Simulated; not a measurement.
Run report: BSiNH₆Cl₂, molecular dynamics (part 1 of 4)

BSiNH₆Cl₂, computed with RKS B3LYP-D4/6-31G*.

It belongs to a series of runs on one base structure; here: dynamics from the highest image of the converged band.

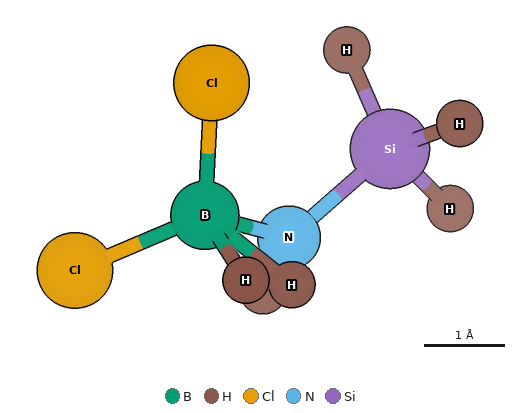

**Figure 1.** The structure as given in the input (ball-and-stick view, seen at a tilt).

Input file
```yaml
crystal:
  periodic: [false, false, false]
  atoms:
    - { symbol: B, position_ang: [-0.051574, -0.317315, 0.194395] }
    - { symbol: H, position_ang: [-0.985092, 0.281917, 1.01032] }
    - { symbol: Cl, position_ang: [1.437151, 0.70232, 0.396665] }
    - { symbol: Cl, position_ang: [-0.835621, -0.369921, -1.44009] }
    - { symbol: "N", position_ang: [0.01372, -1.695964, 0.90522] }
    - { symbol: H, position_ang: [-0.539661, -2.403494, 0.427199] }
    - { symbol: Si, position_ang: [1.348196, -2.30104, 1.909254] }
    - { symbol: H, position_ang: [0.906543, -3.639415, 2.377909] }
    - { symbol: H, position_ang: [2.619119, -2.433667, 1.159078] }
    - { symbol: H, position_ang: [1.527072, -1.39044, 3.062684] }
    - { symbol: H, position_ang: [-0.814351, -0.64798, 1.334364] }
basis:
  gaussian: { orbitals: "6-31G*" }
hamiltonian:
  xc: b3lyp
  dispersion: d4
md:
  timestep: 0.5
  n_steps: 200
  ensemble: nve
  temperature: 100.0
  initial_velocities: maxwell_boltzmann
  seed: 11730
```

Machine: 2 threads of Intel Xeon (Granite Rapids), 32 GiB of memory available, shared host.

Launch command:
```bash
dft run input.yaml --threads 2 --pin off --max-ram 3072MiB --backend cpu --events-out ev --progress --plain --runs-dir out
```

The program's output
```
Engine: dft, x86_64-unknown-linux-gnu
Functional definition: B3LYP
  parameter a0 = 0.2
  parameter ax = 0.72
  parameter ac = 0.81
  exchange = (1 - a0 - ax)*slater_x + ax*b88_x + a0*exact_x
  correlation = (1 - ac)*vwn_rpa_c + ac*lyp_c
1088 factors; integrals over basis functions are off by at most 6.4e-4 eV
mean field evaluation 1: about -35183.4821 eV, gradient 4.9e1 eV
mean field evaluation 2: about -35175.0015 eV, gradient 7.7e1 eV
mean field evaluation 4: about -35188.2194 eV, gradient 2.6e0 eV
mean field evaluation 8: about -35188.2567 eV, gradient 3.2e-2 eV
mean field -35188.25666578 eV, -1293.1445810105 hartree, gradient 3.1e-5 eV, S^2 0.000000; 0 other end points of the search recorded, 0 dependent functions left out
the calculation of the forces begins
reference -35188.25692811 eV, -1293.1445906509 hartree; 33, 33 occupied and 66, 66 virtual orbitals, 1088 factors
md step     0: t =     0.00 fs  T =   100.0 K  F+E_penalty+E_count = -35188.75537821 eV  E_kin = 0.116334 eV  conserved = -35188.63904421 eV  (25 SCF iters)
these checks for a lower state are left out or cut short: starts, cluster_reference, orbital_swaps, neighbouring_geometries, increment
1088 factors; integrals over basis functions are off by at most 6.4e-4 eV
mean field evaluation 16: about -35188.2350 eV, gradient 5.0e-1 eV
mean field -35188.25595855 eV, -1293.1445550203 hartree, gradient 1.7e-5 eV, S^2 0.000000; 0 other end points of the search recorded, 0 dependent functions left out
the calculation of the forces begins
reference -35188.25622079 eV, -1293.1445646575 hartree; 33, 33 occupied and 66, 66 virtual orbitals, 1088 factors
md step     1: t =     0.50 fs  T =    99.0 K  F+E_penalty+E_count = -35188.75425659 eV  E_kin = 0.115220 eV  conserved = -35188.63903630 eV  (23 SCF iters, 3 dispersion substeps)
[... from here on the SCF iterations and repeated set-up lines of each step are left out, up to the last step ...]
md step     2: t =     1.00 fs  T =    96.3 K  F+E_penalty+E_count = -35188.75098685 eV  E_kin = 0.111975 eV  conserved = -35188.63901195 eV  (23 SCF iters, 3 dispersion substeps)
md step     3: t =     1.50 fs  T =    91.9 K  F+E_penalty+E_count = -35188.74591906 eV  E_kin = 0.106945 eV  conserved = -35188.63897454 eV  (23 SCF iters, 3 dispersion substeps)
md step     4: t =     2.00 fs  T =    86.5 K  F+E_penalty+E_count = -35188.73961606 eV  E_kin = 0.100686 eV  conserved = -35188.63893013 eV  (23 SCF iters, 3 dispersion substeps)
md step     5: t =     2.50 fs  T =    80.7 K  F+E_penalty+E_count = -35188.73275733 eV  E_kin = 0.093872 eV  conserved = -35188.63888565 eV  (23 SCF iters, 3 dispersion substeps)
md step     6: t =     3.00 fs  T =    74.9 K  F+E_penalty+E_count = -35188.72603063 eV  E_kin = 0.087183 eV  conserved = -35188.63884737 eV  (23 SCF iters, 3 dispersion substeps)
md step     7: t =     3.50 fs  T =    69.8 K  F+E_penalty+E_count = -35188.72003516 eV  E_kin = 0.081216 eV  conserved = -35188.63881891 eV  (23 SCF iters, 3 dispersion substeps)
md step     8: t =     4.00 fs  T =    65.7 K  F+E_penalty+E_count = -35188.71521848 eV  E_kin = 0.076416 eV  conserved = -35188.63880203 eV  (23 SCF iters, 3 dispersion substeps)
md step     9: t =     4.50 fs  T =    62.8 K  F+E_penalty+E_count = -35188.71185143 eV  E_kin = 0.073056 eV  conserved = -35188.63879567 eV  (23 SCF iters, 3 dispersion substeps)
md step    10: t =     5.00 fs  T =    61.2 K  F+E_penalty+E_count = -35188.71004396 eV  E_kin = 0.071247 eV  conserved = -35188.63879680 eV  (23 SCF iters, 3 dispersion substeps)
md step    11: t =     5.50 fs  T =    61.0 K  F+E_penalty+E_count = -35188.70979104 eV  E_kin = 0.070990 eV  conserved = -35188.63880106 eV  (25 SCF iters, 3 dispersion substeps)
md step    12: t =     6.00 fs  T =    62.1 K  F+E_penalty+E_count = -35188.71103751 eV  E_kin = 0.072234 eV  conserved = -35188.63880384 eV  (24 SCF iters, 3 dispersion substeps)
md step    13: t =     6.50 fs  T =    64.4 K  F+E_penalty+E_count = -35188.71374969 eV  E_kin = 0.074949 eV  conserved = -35188.63880105 eV  (24 SCF iters, 3 dispersion substeps)
md step    14: t =     7.00 fs  T =    68.1 K  F+E_penalty+E_count = -35188.71798350 eV  E_kin = 0.079195 eV  conserved = -35188.63878885 eV  (24 SCF iters, 3 dispersion substeps)
md step    15: t =     7.50 fs  T =    73.2 K  F+E_penalty+E_count = -35188.72394546 eV  E_kin = 0.085181 eV  conserved = -35188.63876441 eV  (25 SCF iters, 3 dispersion substeps)
md step    16: t =     8.00 fs  T =    80.2 K  F+E_penalty+E_count = -35188.73204167 eV  E_kin = 0.093316 eV  conserved = -35188.63872611 eV  (25 SCF iters, 3 dispersion substeps)
md step    17: t =     8.50 fs  T =    89.6 K  F+E_penalty+E_count = -35188.74291416 eV  E_kin = 0.104240 eV  conserved = -35188.63867404 eV  (25 SCF iters, 3 dispersion substeps)
md step    18: t =     9.00 fs  T =   102.2 K  F+E_penalty+E_count = -35188.75746246 eV  E_kin = 0.118852 eV  conserved = -35188.63861077 eV  (30 SCF iters, 3 dispersion substeps)
md step    19: t =     9.50 fs  T =   118.9 K  F+E_penalty+E_count = -35188.77682668 eV  E_kin = 0.138283 eV  conserved = -35188.63854361 eV  (30 SCF iters, 3 dispersion substeps)
md step    20: t =    10.00 fs  T =   140.7 K  F+E_penalty+E_count = -35188.80219251 eV  E_kin = 0.163704 eV  conserved = -35188.63848884 eV  (27 SCF iters, 3 dispersion substeps)
md step    21: t =    10.50 fs  T =   168.3 K  F+E_penalty+E_count = -35188.83423393 eV  E_kin = 0.195765 eV  conserved = -35188.63846854 eV  (28 SCF iters, 3 dispersion substeps)
md step    22: t =    11.00 fs  T =   201.5 K  F+E_penalty+E_count = -35188.87286866 eV  E_kin = 0.234364 eV  conserved = -35188.63850508 eV  (28 SCF iters, 3 dispersion substeps)
md step    23: t =    11.50 fs  T =   239.8 K  F+E_penalty+E_count = -35188.91765553 eV  E_kin = 0.279020 eV  conserved = -35188.63863517 eV  (28 SCF iters, 3 dispersion substeps)
md step    24: t =    12.00 fs  T =   282.2 K  F+E_penalty+E_count = -35188.96722943 eV  E_kin = 0.328351 eV  conserved = -35188.63887826 eV  (29 SCF iters, 3 dispersion substeps)
md step    25: t =    12.50 fs  T =   326.2 K  F+E_penalty+E_count = -35189.01870285 eV  E_kin = 0.379516 eV  conserved = -35188.63918722 eV  (30 SCF iters, 3 dispersion substeps)
md step    26: t =    13.00 fs  T =   368.8 K  F+E_penalty+E_count = -35189.06848690 eV  E_kin = 0.429075 eV  conserved = -35188.63941216 eV  (29 SCF iters, 3 dispersion substeps)
md step    27: t =    13.50 fs  T =   408.6 K  F+E_penalty+E_count = -35189.11463806 eV  E_kin = 0.475301 eV  conserved = -35188.63933704 eV  (29 SCF iters, 3 dispersion substeps)
md step    28: t =    14.00 fs  T =   447.8 K  F+E_penalty+E_count = -35189.15983859 eV  E_kin = 0.520963 eV  conserved = -35188.63887585 eV  (29 SCF iters, 3 dispersion substeps)
md step    29: t =    14.50 fs  T =   493.2 K  F+E_penalty+E_count = -35189.21211057 eV  E_kin = 0.573786 eV  conserved = -35188.63832421 eV  (29 SCF iters, 3 dispersion substeps)
md step    30: t =    15.00 fs  T =   551.7 K  F+E_penalty+E_count = -35189.28007794 eV  E_kin = 0.641840 eV  conserved = -35188.63823795 eV  (30 SCF iters, 3 dispersion substeps)
md step    31: t =    15.50 fs  T =   624.2 K  F+E_penalty+E_count = -35189.36503004 eV  E_kin = 0.726209 eV  conserved = -35188.63882083 eV  (29 SCF iters, 3 dispersion substeps)
md step    32: t =    16.00 fs  T =   703.6 K  F+E_penalty+E_count = -35189.45820488 eV  E_kin = 0.818579 eV  conserved = -35188.63962573 eV  (30 SCF iters, 3 dispersion substeps)
md step    33: t =    16.50 fs  T =   779.7 K  F+E_penalty+E_count = -35189.54716844 eV  E_kin = 0.907104 eV  conserved = -35188.64006427 eV  (30 SCF iters, 3 dispersion substeps)
md step    34: t =    17.00 fs  T =   846.3 K  F+E_penalty+E_count = -35189.62453405 eV  E_kin = 0.984577 eV  conserved = -35188.63995671 eV  (30 SCF iters, 3 dispersion substeps)
md step    35: t =    17.50 fs  T =   904.0 K  F+E_penalty+E_count = -35189.69119942 eV  E_kin = 1.051684 eV  conserved = -35188.63951499 eV  (28 SCF iters, 3 dispersion substeps)
md step    36: t =    18.00 fs  T =   958.0 K  F+E_penalty+E_count = -35189.75354573 eV  E_kin = 1.114496 eV  conserved = -35188.63904975 eV  (28 SCF iters, 3 dispersion substeps)
md step    37: t =    18.50 fs  T =  1014.2 K  F+E_penalty+E_count = -35189.81860447 eV  E_kin = 1.179831 eV  conserved = -35188.63877319 eV  (28 SCF iters, 3 dispersion substeps)
md step    38: t =    19.00 fs  T =  1076.1 K  F+E_penalty+E_count = -35189.89064721 eV  E_kin = 1.251869 eV  conserved = -35188.63877865 eV  (28 SCF iters, 3 dispersion substeps)
md step    39: t =    19.50 fs  T =  1143.8 K  F+E_penalty+E_count = -35189.96978133 eV  E_kin = 1.330682 eV  conserved = -35188.63909928 eV  (28 SCF iters, 3 dispersion substeps)
md step    40: t =    20.00 fs  T =  1213.5 K  F+E_penalty+E_count = -35190.05134984 eV  E_kin = 1.411660 eV  conserved = -35188.63968983 eV  (28 SCF iters, 3 dispersion substeps)
md step    41: t =    20.50 fs  T =  1277.5 K  F+E_penalty+E_count = -35190.12654566 eV  E_kin = 1.486214 eV  conserved = -35188.64033160 eV  (28 SCF iters, 3 dispersion substeps)
md step    42: t =    21.00 fs  T =  1328.4 K  F+E_penalty+E_count = -35190.18601712 eV  E_kin = 1.545399 eV  conserved = -35188.64061825 eV  (28 SCF iters, 3 dispersion substeps)
md step    43: t =    21.50 fs  T =  1363.3 K  F+E_penalty+E_count = -35190.22621921 eV  E_kin = 1.586031 eV  conserved = -35188.64018820 eV  (28 SCF iters, 3 dispersion substeps)
md step    44: t =    22.00 fs  T =  1388.4 K  F+E_penalty+E_count = -35190.25440421 eV  E_kin = 1.615189 eV  conserved = -35188.63921483 eV  (28 SCF iters, 3 dispersion substeps)
md step    45: t =    22.50 fs  T =  1415.6 K  F+E_penalty+E_count = -35190.28534113 eV  E_kin = 1.646778 eV  conserved = -35188.63856312 eV  (29 SCF iters, 3 dispersion substeps)
md step    46: t =    23.00 fs  T =  1452.5 K  F+E_penalty+E_count = -35190.32861001 eV  E_kin = 1.689695 eV  conserved = -35188.63891519 eV  (28 SCF iters, 3 dispersion substeps)
md step    47: t =    23.50 fs  T =  1495.0 K  F+E_penalty+E_count = -35190.37905643 eV  E_kin = 1.739196 eV  conserved = -35188.63986024 eV  (28 SCF iters, 3 dispersion substeps)
md step    48: t =    24.00 fs  T =  1531.9 K  F+E_penalty+E_count = -35190.42253960 eV  E_kin = 1.782083 eV  conserved = -35188.64045659 eV  (28 SCF iters, 3 dispersion substeps)
md step    49: t =    24.50 fs  T =  1555.2 K  F+E_penalty+E_count = -35190.44951388 eV  E_kin = 1.809203 eV  conserved = -35188.64031047 eV  (28 SCF iters, 3 dispersion substeps)
md step    50: t =    25.00 fs  T =  1566.0 K  F+E_penalty+E_count = -35190.46144704 eV  E_kin = 1.821761 eV  conserved = -35188.63968581 eV  (28 SCF iters, 3 dispersion substeps)
md step    51: t =    25.50 fs  T =  1571.7 K  F+E_penalty+E_count = -35190.46747220 eV  E_kin = 1.828459 eV  conserved = -35188.63901302 eV  (28 SCF iters, 3 dispersion substeps)
md step    52: t =    26.00 fs  T =  1581.0 K  F+E_penalty+E_count = -35190.47780936 eV  E_kin = 1.839226 eV  conserved = -35188.63858292 eV  (28 SCF iters, 3 dispersion substeps)
md step    53: t =    26.50 fs  T =  1599.3 K  F+E_penalty+E_count = -35190.49903106 eV  E_kin = 1.860520 eV  conserved = -35188.63851107 eV  (28 SCF iters, 3 dispersion substeps)
md step    54: t =    27.00 fs  T =  1627.5 K  F+E_penalty+E_count = -35190.53219196 eV  E_kin = 1.893382 eV  conserved = -35188.63881042 eV  (28 SCF iters, 3 dispersion substeps)
md step    55: t =    27.50 fs  T =  1661.8 K  F+E_penalty+E_count = -35190.57261165 eV  E_kin = 1.933206 eV  conserved = -35188.63940613 eV  (28 SCF iters, 3 dispersion substeps)
md step    56: t =    28.00 fs  T =  1694.2 K  F+E_penalty+E_count = -35190.61103762 eV  E_kin = 1.970966 eV  conserved = -35188.64007188 eV  (28 SCF iters, 3 dispersion substeps)
md step    57: t =    28.50 fs  T =  1716.6 K  F+E_penalty+E_count = -35190.63741722 eV  E_kin = 1.997012 eV  conserved = -35188.64040499 eV  (28 SCF iters, 3 dispersion substeps)
md step    58: t =    29.00 fs  T =  1725.4 K  F+E_penalty+E_count = -35190.64722664 eV  E_kin = 2.007188 eV  conserved = -35188.64003906 eV  (28 SCF iters, 3 dispersion substeps)
md step    59: t =    29.50 fs  T =  1725.6 K  F+E_penalty+E_count = -35190.64659624 eV  E_kin = 2.007482 eV  conserved = -35188.63911419 eV  (26 SCF iters, 3 dispersion substeps)
md step    60: t =    30.00 fs  T =  1728.6 K  F+E_penalty+E_count = -35190.64943521 eV  E_kin = 2.010951 eV  conserved = -35188.63848424 eV  (28 SCF iters, 3 dispersion substeps)
md step    61: t =    30.50 fs  T =  1741.6 K  F+E_penalty+E_count = -35190.66491183 eV  E_kin = 2.026055 eV  conserved = -35188.63885703 eV  (28 SCF iters, 3 dispersion substeps)
md step    62: t =    31.00 fs  T =  1760.1 K  F+E_penalty+E_count = -35190.68750798 eV  E_kin = 2.047646 eV  conserved = -35188.63986243 eV  (28 SCF iters, 3 dispersion substeps)
md step    63: t =    31.50 fs  T =  1772.1 K  F+E_penalty+E_count = -35190.70216473 eV  E_kin = 2.061608 eV  conserved = -35188.64055681 eV  (28 SCF iters, 3 dispersion substeps)
md step    64: t =    32.00 fs  T =  1768.5 K  F+E_penalty+E_count = -35190.69786734 eV  E_kin = 2.057361 eV  conserved = -35188.64050629 eV  (28 SCF iters, 3 dispersion substeps)
md step    65: t =    32.50 fs  T =  1749.0 K  F+E_penalty+E_count = -35190.67463634 eV  E_kin = 2.034696 eV  conserved = -35188.63994013 eV  (28 SCF iters, 3 dispersion substeps)
md step    66: t =    33.00 fs  T =  1720.4 K  F+E_penalty+E_count = -35190.64072137 eV  E_kin = 2.001440 eV  conserved = -35188.63928142 eV  (28 SCF iters, 3 dispersion substeps)
md step    67: t =    33.50 fs  T =  1691.2 K  F+E_penalty+E_count = -35190.60621619 eV  E_kin = 1.967390 eV  conserved = -35188.63882592 eV  (28 SCF iters, 3 dispersion substeps)
md step    68: t =    34.00 fs  T =  1667.2 K  F+E_penalty+E_count = -35190.57821867 eV  E_kin = 1.939520 eV  conserved = -35188.63869902 eV  (28 SCF iters, 3 dispersion substeps)
md step    69: t =    34.50 fs  T =  1650.2 K  F+E_penalty+E_count = -35190.55866137 eV  E_kin = 1.919729 eV  conserved = -35188.63893268 eV  (29 SCF iters, 3 dispersion substeps)
md step    70: t =    35.00 fs  T =  1637.0 K  F+E_penalty+E_count = -35190.54388398 eV  E_kin = 1.904433 eV  conserved = -35188.63945100 eV  (29 SCF iters, 3 dispersion substeps)
md step    71: t =    35.50 fs  T =  1621.1 K  F+E_penalty+E_count = -35190.52587424 eV  E_kin = 1.885846 eV  conserved = -35188.64002796 eV  (29 SCF iters, 3 dispersion substeps)
md step    72: t =    36.00 fs  T =  1595.2 K  F+E_penalty+E_count = -35190.49605135 eV  E_kin = 1.855787 eV  conserved = -35188.64026403 eV  (29 SCF iters, 3 dispersion substeps)
md step    73: t =    36.50 fs  T =  1557.3 K  F+E_penalty+E_count = -35190.45148498 eV  E_kin = 1.811688 eV  conserved = -35188.63979674 eV  (30 SCF iters, 3 dispersion substeps)
md step    74: t =    37.00 fs  T =  1513.9 K  F+E_penalty+E_count = -35190.39991244 eV  E_kin = 1.761136 eV  conserved = -35188.63877663 eV  (30 SCF iters, 3 dispersion substeps)
md step    75: t =    37.50 fs  T =  1477.4 K  F+E_penalty+E_count = -35190.35680133 eV  E_kin = 1.718751 eV  conserved = -35188.63805066 eV  (30 SCF iters, 3 dispersion substeps)
md step    76: t =    38.00 fs  T =  1456.6 K  F+E_penalty+E_count = -35190.33284031 eV  E_kin = 1.694500 eV  conserved = -35188.63834019 eV  (30 SCF iters, 3 dispersion substeps)
md step    77: t =    38.50 fs  T =  1448.0 K  F+E_penalty+E_count = -35190.32381464 eV  E_kin = 1.684524 eV  conserved = -35188.63929056 eV  (29 SCF iters, 3 dispersion substeps)
md step    78: t =    39.00 fs  T =  1440.3 K  F+E_penalty+E_count = -35190.31553834 eV  E_kin = 1.675577 eV  conserved = -35188.63996112 eV  (27 SCF iters, 3 dispersion substeps)
md step    79: t =    39.50 fs  T =  1424.8 K  F+E_penalty+E_count = -35190.29739322 eV  E_kin = 1.657482 eV  conserved = -35188.63991082 eV  (28 SCF iters, 3 dispersion substeps)
md step    80: t =    40.00 fs  T =  1401.2 K  F+E_penalty+E_count = -35190.26940710 eV  E_kin = 1.630043 eV  conserved = -35188.63936375 eV  (28 SCF iters, 3 dispersion substeps)
md step    81: t =    40.50 fs  T =  1376.0 K  F+E_penalty+E_count = -35190.23951358 eV  E_kin = 1.600768 eV  conserved = -35188.63874546 eV  (29 SCF iters, 3 dispersion substeps)
md step    82: t =    41.00 fs  T =  1357.1 K  F+E_penalty+E_count = -35190.21717756 eV  E_kin = 1.578823 eV  conserved = -35188.63835484 eV  (24 SCF iters, 3 dispersion substeps)
md step    83: t =    41.50 fs  T =  1349.7 K  F+E_penalty+E_count = -35190.20851640 eV  E_kin = 1.570194 eV  conserved = -35188.63832194 eV  (25 SCF iters, 3 dispersion substeps)
md step    84: t =    42.00 fs  T =  1354.2 K  F+E_penalty+E_count = -35190.21405837 eV  E_kin = 1.575397 eV  conserved = -35188.63866177 eV  (24 SCF iters, 3 dispersion substeps)
md step    85: t =    42.50 fs  T =  1366.1 K  F+E_penalty+E_count = -35190.22847303 eV  E_kin = 1.589188 eV  conserved = -35188.63928552 eV  (30 SCF iters, 3 dispersion substeps)
md step    86: t =    43.00 fs  T =  1377.2 K  F+E_penalty+E_count = -35190.24210505 eV  E_kin = 1.602152 eV  conserved = -35188.63995319 eV  (29 SCF iters, 3 dispersion substeps)
md step    87: t =    43.50 fs  T =  1379.4 K  F+E_penalty+E_count = -35190.24498271 eV  E_kin = 1.604721 eV  conserved = -35188.64026184 eV  (29 SCF iters, 3 dispersion substeps)
md step    88: t =    44.00 fs  T =  1369.5 K  F+E_penalty+E_count = -35190.23306219 eV  E_kin = 1.593203 eV  conserved = -35188.63985927 eV  (29 SCF iters, 3 dispersion substeps)
md step    89: t =    44.50 fs  T =  1353.2 K  F+E_penalty+E_count = -35190.21310516 eV  E_kin = 1.574197 eV  conserved = -35188.63890837 eV  (30 SCF iters, 3 dispersion substeps)
md step    90: t =    45.00 fs  T =  1342.1 K  F+E_penalty+E_count = -35190.19953483 eV  E_kin = 1.561272 eV  conserved = -35188.63826332 eV  (25 SCF iters, 3 dispersion substeps)
md step    91: t =    45.50 fs  T =  1343.7 K  F+E_penalty+E_count = -35190.20184349 eV  E_kin = 1.563219 eV  conserved = -35188.63862438 eV  (24 SCF iters, 3 dispersion substeps)
md step    92: t =    46.00 fs  T =  1354.0 K  F+E_penalty+E_count = -35190.21477270 eV  E_kin = 1.575165 eV  conserved = -35188.63960765 eV  (30 SCF iters, 3 dispersion substeps)
md step    93: t =    46.50 fs  T =  1361.1 K  F+E_penalty+E_count = -35190.22367244 eV  E_kin = 1.583406 eV  conserved = -35188.64026692 eV  (29 SCF iters, 3 dispersion substeps)
md step    94: t =    47.00 fs  T =  1356.4 K  F+E_penalty+E_count = -35190.21812876 eV  E_kin = 1.577952 eV  conserved = -35188.64017685 eV  (28 SCF iters, 3 dispersion substeps)
md step    95: t =    47.50 fs  T =  1340.3 K  F+E_penalty+E_count = -35190.19882953 eV  E_kin = 1.559256 eV  conserved = -35188.63957319 eV  (28 SCF iters, 3 dispersion substeps)
md step    96: t =    48.00 fs  T =  1320.1 K  F+E_penalty+E_count = -35190.17464303 eV  E_kin = 1.535757 eV  conserved = -35188.63888561 eV  (28 SCF iters, 3 dispersion substeps)
md step    97: t =    48.50 fs  T =  1304.6 K  F+E_penalty+E_count = -35190.15616138 eV  E_kin = 1.517743 eV  conserved = -35188.63841825 eV  (24 SCF iters, 3 dispersion substeps)
md step    98: t =    49.00 fs  T =  1300.1 K  F+E_penalty+E_count = -35190.15072977 eV  E_kin = 1.512419 eV  conserved = -35188.63831033 eV  (27 SCF iters, 3 dispersion substeps)
md step    99: t =    49.50 fs  T =  1307.8 K  F+E_penalty+E_count = -35190.16005415 eV  E_kin = 1.521469 eV  conserved = -35188.63858469 eV  (23 SCF iters, 3 dispersion substeps)
```

Cost: the B3LYP-D4/6-31G* dynamics run behind this (11 atoms in its input) needed 5.9 min on 2 threads of Intel Xeon 6975P-C (Granite Rapids). The machine was shared, so the time is rough. The program was a development build.
